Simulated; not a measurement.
# Simulated STM of Pb(321)

What would an STM show on Pb(321) at several biases?

Method: plane-wave DFT, PBE, built-in PAW, in the first sound run; inputs show where later runs differ.

### Step 1. Set-up

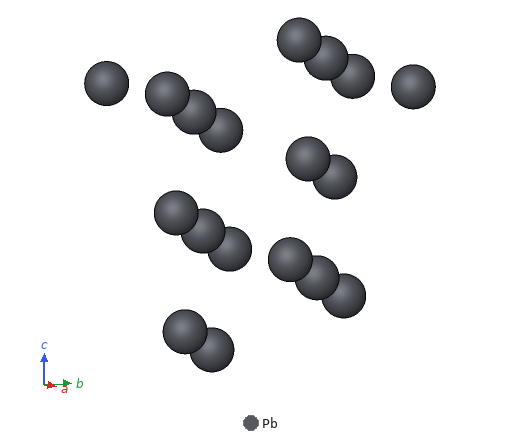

Start, viewed from the side, with the c axis up; lead dark grey. Some periodic images of atoms are drawn too.

The cell holds 14 atoms: 14 Pb. Its edges and angles: a = 6.062 Å, b = 7.827 Å, c = 25.599 Å, α = 90.0°, β = 90.0°, γ = 105.0°. Vacuum lies along c.

### Step 2. Relaxation

The structure is relaxed first, because levels and dipoles at a surface follow the positions of the outer atoms.

Input file input.yaml:

```yaml
crystal:
  lattice:
    - [6.06248711, 0.0, 0.0]
    - [-2.02082904, 7.5612499, 0.0]
    - [0.0, 0.0, 25.5991304585]
  atoms:
    - { symbol: Pb, position: [0.28571429, 0.35714286, 0.3320425283] }
    - { symbol: Pb, position: [0.71428571, 0.14285714, 0.3578821393] }
    - { symbol: Pb, position: [0.14285714, 0.92857143, 0.3837217504] }
    - { symbol: Pb, position: [0.57142857, 0.71428571, 0.4095613614] }
    - { symbol: Pb, position: [0.0, 0.5, 0.4354009724] }
    - { symbol: Pb, position: [0.42857143, 0.28571429, 0.4612405835] }
    - { symbol: Pb, position: [0.85714286, 0.07142857, 0.4870801945] }
    - { symbol: Pb, position: [0.28571429, 0.85714286, 0.5129198055] }
    - { symbol: Pb, position: [0.71428571, 0.64285714, 0.5387594165] }
    - { symbol: Pb, position: [0.14285714, 0.42857143, 0.5645990276] }
    - { symbol: Pb, position: [0.57142857, 0.21428571, 0.5904386386] }
    - { symbol: Pb, position: [0.0, 0.0, 0.6162782496] }
    - { symbol: Pb, position: [0.42857143, 0.78571429, 0.6421178607] }
    - { symbol: Pb, position: [0.85714286, 0.57142857, 0.6679574717] }
kpoints:
  mp_grid: { grid: [5, 4, 1] }
hamiltonian:
  xc: pbe
scf:
  occupations: { method: fermi_dirac, width: 0.1 }
  convergence: { dr2_threshold: 1.0e-08 }
efield:
  axis: 3
  dipole_correction: true
  ramp_position: 0.97
  ramp_width: 0.06
relax:
  f_tol: 0.015
  max_steps: 90
  constraints: [{ sites: [0, 1, 2, 3] }]
output:
  write_potential: true
  write_density: true
  volumetric_format: npy
```

Command:

```sh
> dft run input.yaml --threads 4 --pin off --max-ram 6144MiB --backend cpu --events-out ev --progress --plain --runs-dir out
```

Numbers of over 12 decimals in the logs are rounded to 6 here.

The program printed:

```text
Engine: dft, aarch64-unknown-linux-gnu
Pseudopotentials: kind: paw
Pseudopotential: Pb, paw, valence charge 14, recommended cutoff 420 eV (normal), Pb.paw
Functional definition: PBE
  parameter kappa = 0.804
  parameter beta = 0.066725
  exchange = pbe_x(kappa = kappa, mu = beta*pi^2/3)
  correlation = pbe_c(beta = beta)
Crystal: 14 atoms, lattice volume = 1173.464 Å³
Basis set: ecut = 420 eV, 22917 PW (Γ), exchange–correlation on 90×108×360 points (8 copies of the dense FFT grid, shifted against one another)
Bands: 118, of which v1, the nominal top of the filled ones, is band 98 counted from 1 (97 counted from 0)
Symmetry: 1 space group operations
k-points: 11 of 20 (time reversal used)
Non-local potential: Pb, projectors of the file, l = 0: 2, l = 1: 2, l = 2: 2, l = 3: 2
PAW form: soft (Blöchl's): semilocal exchange-correlation on the pseudo side does not see the compensation charge
PAW one-centre angular grid: Pb, 590 points (default); XC on 64 Gauss nodes
Initial density: superposition of atomic densities (neutral atoms: chi_scale 0, normalization atom), corrected by the library's trained network
Initial wavefunctions: pseudopotential atomic-orbital guess
Functional: x = pbe(κ = 0.804, μ = 0.219515), c = pbe(β = 0.066725)
SCF iter   1: F=—  HF=-166687.858707 eV  |F-HF|=—  |Δ(HF+E_count)|=         —  Δρ=8.82e-4  dr2=2.41e-2  ethr=1.77e-3  p=0.000 e·Å  D=8.54e-11 V/Å  ΔV_dip=-0.00 eV  dr2_dipole=6.09e-9  V_vac-E_F(+/−)=3.61/3.61 eV  ⟨swp⟩=7.8  Hψ=5275  notcnv=0  defer=2
efield: sawtooth ramp at fractional position 0.9700 (set: `efield.ramp_position`, or a place that a band, a saddle search or an elastic batch's reference lends), width 0.0600; the density the first Hamiltonian is built on has a dipole p = 0.000 e·Å; the dipole correction subtracts the counter field D = 8.54e-11 V/Å, which shifts the + side's vacuum level by -0.00 eV against the − side's; the planar-averaged density in the ramp window peaks in size at 8.0e-6 e/Å³
preconditioner: auto → LDOS  [metal: Δε(μ)=0.005 eV  Ē_g=15.534 eV  σ=0.100 eV  W_gap=0.01  n_scr=156 (ndim 8)  ℏωp=15.2 eV  f_vac=0.570  D(μ)=7.90/eV (n_scr^D=24)  β→1.0]
SCF iter   2: F=—  HF=-166687.863088 eV  |F-HF|=—  |Δ(HF+E_count)|=   4.38e-3  Δρ=4.10e-4  dr2=2.79e-3  ethr=1.23e-5  p=-0.000 e·Å  D=-5.44e-6 V/Å  ΔV_dip=0.00 eV  dr2_dipole=3.38e-8  V_vac-E_F(+/−)=3.66/3.66 eV  ⟨swp⟩=2.9  Hψ=2838  notcnv=0  defer=7
SCF iter   3: F=—  HF=-166687.863396 eV  |F-HF|=—  |Δ(HF+E_count)|=   3.09e-4  Δρ=2.51e-4  dr2=1.14e-3  ethr=1.42e-6  p=0.000 e·Å  D=1.32e-6 V/Å  ΔV_dip=-0.00 eV  dr2_dipole=2.60e-9  V_vac-E_F(+/−)=3.67/3.67 eV  ⟨swp⟩=2.0  Hψ=2392  notcnv=0  defer=7
SCF iter   4: F=—  HF=-166687.863136 eV  |F-HF|=—  |Δ(HF+E_count)|=   2.60e-4  Δρ=7.84e-5  dr2=1.18e-4  ethr=5.80e-7  p=0.000 e·Å  D=8.25e-7 V/Å  ΔV_dip=-0.00 eV  dr2_dipole=9.29e-10  V_vac-E_F(+/−)=3.67/3.67 eV  ⟨swp⟩=2.0  Hψ=2345  notcnv=0  defer=7
SCF iter   5: F=—  HF=-166687.863108 eV  |F-HF|=—  |Δ(HF+E_count)|=   2.83e-5  Δρ=2.57e-5  dr2=1.58e-5  ethr=6.01e-8  p=0.000 e·Å  D=3.01e-7 V/Å  ΔV_dip=-0.00 eV  dr2_dipole=1.30e-10  V_vac-E_F(+/−)=3.67/3.67 eV  ⟨swp⟩=2.8  Hψ=2525  notcnv=0  defer=7
SCF iter   6: F=—  HF=-166687.863140 eV  |F-HF|=—  |Δ(HF+E_count)|=   3.24e-5  Δρ=5.02e-6  dr2=5.61e-7  ethr=8.05e-9  p=0.000 e·Å  D=2.64e-8 V/Å  ΔV_dip=-0.00 eV  dr2_dipole=1.05e-11  V_vac-E_F(+/−)=3.67/3.67 eV  ⟨swp⟩=2.0  Hψ=2387  notcnv=0  defer=7
SCF iter   7: F=—  HF=-166687.863140 eV  |F-HF|=—  |Δ(HF+E_count)|=   6.95e-8  Δρ=1.51e-6  dr2=4.82e-8  ethr=2.86e-10  p=0.000 e·Å  D=2.92e-9 V/Å  ΔV_dip=-0.00 eV  dr2_dipole=8.73e-13  V_vac-E_F(+/−)=3.67/3.67 eV  ⟨swp⟩=2.0  Hψ=2402  notcnv=0  defer=7
SCF iter   8: F=-166687.863140 eV  HF=-166687.863140 eV  |F-HF|=6.37e-9  |Δ(HF+E_count)|=   1.51e-8  Δρ=4.15e-7  dr2=2.50e-9  ethr=5.10e-12  p=-0.000 e·Å  D=-6.32e-9 V/Å  ΔV_dip=0.00 eV  dr2_dipole=2.01e-14  V_vac-E_F(+/−)=3.67/3.67 eV  ⟨swp⟩=10.9  Hψ=9643  notcnv=0
SCF 1 converged in 8 iterations: F = -166687.863140 eV  dr2 = 2.50e-9
  greatest PAW one-centre occupation: 0.979 electrons in one spin orbital (limit 2), on the Pb atom at site 13 (counted from 0), in its partial waves of l = 2
relax step   1: F+E_penalty+E_count = -166687.86314041 eV  Δ(F+E_penalty+E_count) = +0.000e0 eV  max|allowed force component| = 4.348e-1 eV/Å  Δτ_max = 0.0000 Å  (8 SCF iters, accepted)
Initial density: handed on by an earlier stage of this run
Initial wavefunctions: those handed on with the density
iter 1 solved again at ethr=1.21e-5 eV; its pass at ethr=3.10e-3 eV (dr2=2.37e-2 eV) is discarded
SCF iter   1: F=—  HF=-166687.957291 eV  |F-HF|=—  |Δ(HF+E_count)|=         —  Δρ=7.50e-4  dr2=2.36e-2  ethr=1.21e-5  p=-0.000 e·Å  D=-4.44e-9 V/Å  ΔV_dip=0.00 eV  dr2_dipole=2.35e-3  V_vac-E_F(+/−)=3.69/3.69 eV  ⟨swp⟩=2.0  Hψ=4479  notcnv=0  defer=12
efield: sawtooth ramp at fractional position 0.9700 (set: `efield.ramp_position`, or a place that a band, a saddle search or an elastic batch's reference lends), width 0.0600; the density the first Hamiltonian is built on has a dipole p = -0.000 e·Å; the dipole correction subtracts the counter field D = -4.44e-9 V/Å, which shifts the + side's vacuum level by +0.00 eV against the − side's; the planar-averaged density in the ramp window peaks in size at 2.4e-7 e/Å³
preconditioner: auto → LDOS  [metal: Δε(μ)=0.032 eV  Ē_g=15.551 eV  σ=0.100 eV  W_gap=0.08  n_scr=156 (ndim 8)  ℏωp=15.2 eV  f_vac=0.573  D(μ)=7.85/eV (n_scr^D=20)  β→1.0]
SCF iter   2: F=—  HF=-166687.954617 eV  |F-HF|=—  |Δ(HF+E_count)|=   2.67e-3  Δρ=2.70e-4  dr2=1.86e-3  ethr=1.21e-5  p=-0.009 e·Å  D=-1.36e-3 V/Å  ΔV_dip=0.03 eV  dr2_dipole=3.41e-4  V_vac-E_F(+/−)=3.73/3.69 eV  ⟨swp⟩=2.7  Hψ=2249  notcnv=0  defer=12
SCF iter   3: F=—  HF=-166687.954516 eV  |F-HF|=—  |Δ(HF+E_count)|=   1.01e-4  Δρ=1.32e-4  dr2=2.75e-4  ethr=9.51e-7  p=-0.008 e·Å  D=-1.17e-3 V/Å  ΔV_dip=0.03 eV  dr2_dipole=3.09e-9  V_vac-E_F(+/−)=3.72/3.69 eV  ⟨swp⟩=2.0  Hψ=2372  notcnv=0  defer=12
SCF iter   4: F=—  HF=-166687.954434 eV  |F-HF|=—  |Δ(HF+E_count)|=   8.20e-5  Δρ=2.54e-5  dr2=1.27e-5  ethr=1.40e-7  p=-0.007 e·Å  D=-1.14e-3 V/Å  ΔV_dip=0.03 eV  dr2_dipole=1.02e-6  V_vac-E_F(+/−)=3.72/3.69 eV  ⟨swp⟩=2.0  Hψ=2375  notcnv=0  defer=12
SCF iter   5: F=—  HF=-166687.954485 eV  |F-HF|=—  |Δ(HF+E_count)|=   5.06e-5  Δρ=1.01e-5  dr2=1.83e-6  ethr=6.50e-9  p=-0.007 e·Å  D=-1.13e-3 V/Å  ΔV_dip=0.03 eV  dr2_dipole=1.00e-7  V_vac-E_F(+/−)=3.72/3.69 eV  ⟨swp⟩=2.1  Hψ=2319  notcnv=0  defer=12
[...]
SCF iter   5: F=—  HF=-166687.965613 eV  |F-HF|=—  |Δ(HF+E_count)|=   4.59e-5  Δρ=5.39e-6  dr2=5.28e-7  ethr=2.37e-9  p=-0.008 e·Å  D=-1.30e-3 V/Å  ΔV_dip=0.03 eV  dr2_dipole=3.61e-8  V_vac-E_F(+/−)=3.74/3.71 eV  ⟨swp⟩=3.0  Hψ=2696  notcnv=0  defer=14
SCF iter   6: F=—  HF=-166687.965613 eV  |F-HF|=—  |Δ(HF+E_count)|=   2.14e-7  Δρ=2.52e-6  dr2=1.47e-7  ethr=2.69e-10  p=-0.008 e·Å  D=-1.29e-3 V/Å  ΔV_dip=0.03 eV  dr2_dipole=8.84e-9  V_vac-E_F(+/−)=3.74/3.71 eV  ⟨swp⟩=2.0  Hψ=2372  notcnv=0  defer=14
SCF iter   7: F=-166687.965613 eV  HF=-166687.965613 eV  |F-HF|=7.95e-9  |Δ(HF+E_count)|=   7.39e-9  Δρ=3.77e-7  dr2=2.28e-9  ethr=5.10e-12  p=-0.008 e·Å  D=-1.29e-3 V/Å  ΔV_dip=0.03 eV  dr2_dipole=2.54e-12  V_vac-E_F(+/−)=3.74/3.71 eV  ⟨swp⟩=8.5  Hψ=10017  notcnv=0
SCF 3 converged in 7 iterations: F = -166687.965613 eV  dr2 = 2.28e-9
relax step   3: F+E_penalty+E_count = -166687.96561295 eV  Δ(F+E_penalty+E_count) = -1.113e-2 eV  max|allowed force component| = 3.388e-2 eV/Å  Δτ_max = 0.0569 Å  (7 SCF iters, accepted)
[...]
relax step   4: F+E_penalty+E_count = -166687.96646035 eV  Δ(F+E_penalty+E_count) = -8.474e-4 eV  max|allowed force component| = 7.345e-3 eV/Å  Δτ_max = 0.0188 Å  (6 SCF iters, accepted)
SCF iter   1: F=—  HF=-166687.966561 eV  |F-HF|=—  |Δ(HF+E_count)|=         —  Δρ=6.70e-5  dr2=5.98e-5  ethr=5.39e-7  p=-0.007 e·Å  D=-1.14e-3 V/Å  ΔV_dip=0.03 eV  dr2_dipole=9.49e-9  V_vac-E_F(+/−)=3.74/3.71 eV  ⟨swp⟩=4.1  Hψ=3144  notcnv=0  defer=14
efield: sawtooth ramp at fractional position 0.9700 (set: `efield.ramp_position`, or a place that a band, a saddle search or an elastic batch's reference lends), width 0.0600; the density the first Hamiltonian is built on has a dipole p = -0.007 e·Å; the dipole correction subtracts the counter field D = -1.14e-3 V/Å, which shifts the + side's vacuum level by +0.03 eV against the − side's; the planar-averaged density in the ramp window peaks in size at 3.0e-7 e/Å³
preconditioner: auto → LDOS  [metal: Δε(μ)=0.022 eV  Ē_g=15.553 eV  σ=0.100 eV  W_gap=0.06  n_scr=156 (ndim 8)  ℏωp=15.2 eV  f_vac=0.574  D(μ)=7.77/eV (n_scr^D=20)  β→1.0]
SCF iter   2: F=—  HF=-166687.966556 eV  |F-HF|=—  |Δ(HF+E_count)|=   5.59e-6  Δρ=3.42e-5  dr2=1.73e-5  ethr=3.05e-8  p=-0.007 e·Å  D=-1.14e-3 V/Å  ΔV_dip=0.03 eV  dr2_dipole=1.14e-7  V_vac-E_F(+/−)=3.74/3.71 eV  ⟨swp⟩=2.1  Hψ=2584  notcnv=0  defer=14
SCF iter   3: F=—  HF=-166687.966555 eV  |F-HF|=—  |Δ(HF+E_count)|=   7.42e-7  Δρ=1.15e-5  dr2=2.05e-6  ethr=8.82e-9  p=-0.007 e·Å  D=-1.14e-3 V/Å  ΔV_dip=0.03 eV  dr2_dipole=4.56e-8  V_vac-E_F(+/−)=3.74/3.71 eV  ⟨swp⟩=2.0  Hψ=2376  notcnv=0  defer=14
SCF iter   4: F=—  HF=-166687.966585 eV  |F-HF|=—  |Δ(HF+E_count)|=   3.06e-5  Δρ=2.47e-6  dr2=9.19e-8  ethr=1.04e-9  p=-0.007 e·Å  D=-1.14e-3 V/Å  ΔV_dip=0.03 eV  dr2_dipole=3.35e-11  V_vac-E_F(+/−)=3.74/3.71 eV  ⟨swp⟩=2.0  Hψ=2404  notcnv=0  defer=14
SCF iter   5: F=—  HF=-166687.966585 eV  |F-HF|=—  |Δ(HF+E_count)|=   5.70e-8  Δρ=7.30e-7  dr2=1.01e-8  ethr=4.69e-11  p=-0.007 e·Å  D=-1.14e-3 V/Å  ΔV_dip=0.03 eV  dr2_dipole=7.37e-13  V_vac-E_F(+/−)=3.74/3.71 eV  ⟨swp⟩=2.0  Hψ=2372  notcnv=0  defer=14
SCF iter   6: F=-166687.966585 eV  HF=-166687.966585 eV  |F-HF|=9.02e-10  |Δ(HF+E_count)|=   5.44e-9  Δρ=1.72e-7  dr2=5.70e-10  ethr=5.10e-12  p=-0.007 e·Å  D=-1.14e-3 V/Å  ΔV_dip=0.03 eV  dr2_dipole=3.36e-11  V_vac-E_F(+/−)=3.74/3.71 eV  ⟨swp⟩=9.5  Hψ=8607  notcnv=0
SCF 5 converged in 6 iterations: F = -166687.966585 eV  dr2 = 5.70e-10
relax step   5: F+E_penalty+E_count = -166687.96658548 eV  Δ(F+E_penalty+E_count) = -1.251e-4 eV  max|allowed force component| = 2.044e-3 eV/Å  Δτ_max = 0.0104 Å  (6 SCF iters, accepted)
NSCF: frozen V_eff on 11 k-points
the band table was solved once a step of the walk had ended and its energy, with any forces and stress, was formed, with the checks that follow a solve (6292 applications of the Hamiltonian). They found nothing against the state; the energy, forces and stress were not computed again (output.eigenvalues in the input reference)
SCF converged after 6 iterations
Free energy (F): -166687.966585 eV
Harris-Foulkes:  -166687.966585 eV  (|F-HF|=9.02e-10)
Internal energy: -166687.712612 eV  (E = F + TS)
E sigma→0 (E₀):  -166687.839599 eV
Entropy (-TS):   -0.253973 eV (-18.141 meV/atom)
Fermi energy:    1.589224 eV
Dipole field:    D = -0.001139 V/Å  (p = -0.007385 e·Å, saw-weighted, corrected)
Work function:   Φ+ = 3.7377 eV   Φ− = 3.7085 eV
Levels:          The Fermi level and band energies are counted from a zero that moves with the ramp; work functions are not
--- Per-component energies (eV) ---
  E_band       = -2337.893032
  E_kinetic    = 4036.616980
  E_local      = -145983.947953  (includes V_loc(G=0)·N_el)
  E_nonlocal   = 4893.277965
  E_hartree    = 70624.667822
  E_xc         = -3084.431741
  E_vxc        = -1845.975441  (∫ρ·V_xc dr)
  E_paw        = -145678.255708  (= ΣΔE_a)
  E_vpaw       = -4687.197568  (= ΣTr[D̂ρ^β])
  E_aug_tail   = 0.000682  (compensation charges beyond the density's cutoff)
  E_efield     = 0.000004  (sawtooth field / dipole correction)
  E_vefield    = -0.003160  (∫n·V_field dr)
  E_ewald      = 48504.359336
  E_smearing   = -0.253973  (= −TS)
  E_closure    = -0.000000  (closes the sum)
  Σ components = -166687.966585   (vs F -166687.966585, Δ=0.00e0)
--- Forces (eV/Å), atoms counted from 1 ---
  atom   1  Pb     0.02316576    -0.20815269     0.30141349
  atom   2  Pb    -0.01863632     0.01922963    -0.04569706
  atom   3  Pb     0.03242181     0.15688774    -0.08180345
  atom   4  Pb    -0.03645223     0.03320113    -0.17410015
  atom   5  Pb    -0.00057706     0.00040702     0.00136040
  atom   6  Pb    -0.00117202    -0.00059680     0.00058035
  atom   7  Pb    -0.00112487    -0.00048537    -0.00101929
  atom   8  Pb    -0.00005000     0.00053569    -0.00024391
  atom   9  Pb     0.00059551     0.00038111     0.00090505
  atom  10  Pb    -0.00028012    -0.00031588    -0.00138930
  atom  11  Pb     0.00095710    -0.00096573     0.00020972
  atom  12  Pb     0.00030939    -0.00101337     0.00048832
  atom  13  Pb     0.00204429     0.00011933    -0.00011643
  atom  14  Pb    -0.00120124     0.00076634    -0.00059134
  max |Σ_I F_I| component: 3.60e-6 eV/Å
--- Band table (eV; the first three rows and the last of 11) ---
  k-point 0: bands = [... 94 lower, 0.6606, 0.8673, 0.9298, 1.4560, 1.6709, 1.8600, 2.2188, 2.5529, ... 16 higher]
  k-point 1: bands = [... 94 lower, 0.4974, 0.8052, 0.9524, 1.2926, 1.4289, 1.7337, 1.9525, 2.2659, ... 16 higher]
  k-point 2: bands = [... 94 lower, 0.5658, 0.7093, 0.8650, 0.9144, 1.1629, 1.5000, 1.8010, 1.9223, ... 16 higher]
  k-point 10: bands = [... 94 lower, 0.9615, 1.0053, 1.3344, 1.5952, 1.9046, 2.0149, 2.3280, 2.6956, ... 16 higher]
--- Relaxed structure (5 steps of the walk, 5 accepted, 0 SCFs on fresh bases) ---
  F+E_penalty+E_count = -166687.96658548 eV   max|allowed force component| = 2.044e-3 eV/Å
  atoms:
    - { symbol: Pb, position: [0.28571429, 0.357143, 0.3320425283] }
    - { symbol: Pb, position: [0.71428571, 0.14285714, 0.3578821393] }
    - { symbol: Pb, position: [0.14285714, 0.928571, 0.383722] }
    - { symbol: Pb, position: [0.57142857, 0.714286, 0.4095613614] }
    - { symbol: Pb, position: [0.00139758, 0.493058, 0.430366] }
    - { symbol: Pb, position: [0.428577, 0.277300, 0.458126] }
    - { symbol: Pb, position: [0.853976, 0.066977, 0.487990] }
    - { symbol: Pb, position: [0.278456, 0.847372, 0.513152] }
    - { symbol: Pb, position: [0.705990, 0.633136, 0.538844] }
    - { symbol: Pb, position: [0.136361, 0.416738, 0.566112] }
    - { symbol: Pb, position: [0.565243, 0.196778, 0.593557] }
    - { symbol: Pb, position: [-0.00885972, -0.018251, 0.617500] }
    - { symbol: Pb, position: [0.428126, 0.767981, 0.641667] }
    - { symbol: Pb, position: [0.859637, 0.570101, 0.661714] }
```

Elapsed: 7.4 min, on 4 threads of Arm Neoverse N1, shared host; peak memory 3.1 GiB.

The steps of the relaxation:

| step | energy less that of the first step (eV) | largest force component (eV/Å) |
| --- | --- | --- |
| 1 | 0.0000 | 0.4348 |
| 2 | -0.0913 | 0.1068 |
| 3 | -0.1025 | 0.0339 |
| 4 | -0.1033 | 0.0073 |
| 5 | -0.1034 | 0.0020 |

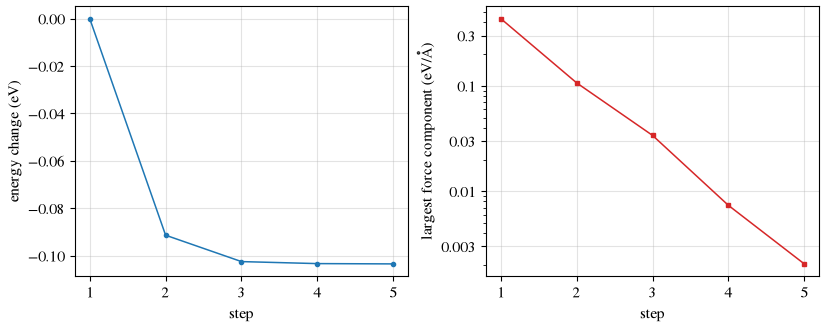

Energy and largest force along the relaxation.

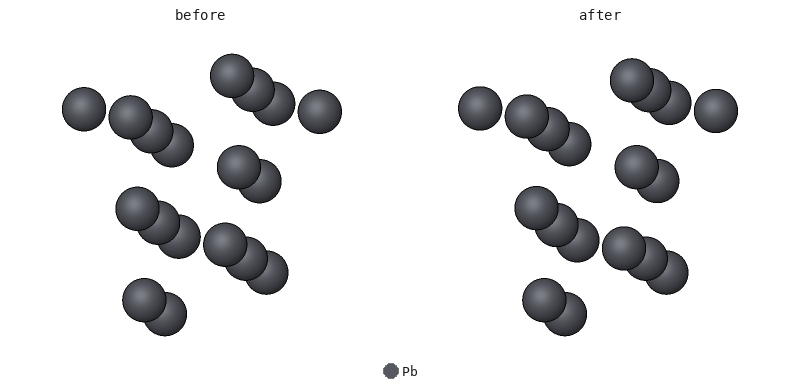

The structure before and after the relaxation, drawn at the same scale.

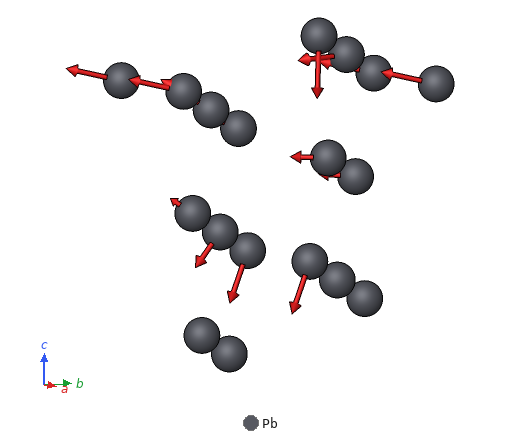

Displacements in the relaxation, exaggerated; the longest in the cell stands for 0.16 Å. Some periodic images of atoms are drawn too.

The atoms that moved most (Å):

| atom | dx | dy | dz | length |
| --- | --- | --- | --- | --- |
| Pb14 | 0.018 | -0.010 | -0.160 | 0.161 |
| Pb11 | -0.002 | -0.132 | 0.080 | 0.155 |
| Pb12 | -0.017 | -0.138 | 0.031 | 0.142 |
| Pb5 | 0.023 | -0.052 | -0.129 | 0.141 |
| Pb13 | 0.033 | -0.134 | -0.012 | 0.139 |
| Pb6 | 0.017 | -0.064 | -0.080 | 0.103 |
| Pb10 | -0.015 | -0.089 | 0.039 | 0.099 |
| Pb9 | -0.031 | -0.074 | 0.002 | 0.080 |

Numbers from this step:

```
energy at zero smearing        : -166687.8396 eV
work function, upper face      : 3.738 eV
work function, lower face      : 3.709 eV
dipole along the normal        : -0.007385 e·Å
step between the vacuum levels : 0.02915 eV
```

The relaxation took 5 steps and lowered the energy by 0.10 eV; the largest force on the free atoms ends at 0.0020 eV/Å.

The work function of the upper face is 3.74 eV.

[end of part 1 of 3]

[Logs are printed without paths, hosts, clocks, repeated set-up lines and the standing remarks that a program may print on its own settings, such as how far it seeks lower states.]

[Hosts, paths, dates, database ids (printed as entryN), source tags and the programs' standing remarks are cut or masked in the printed files.]
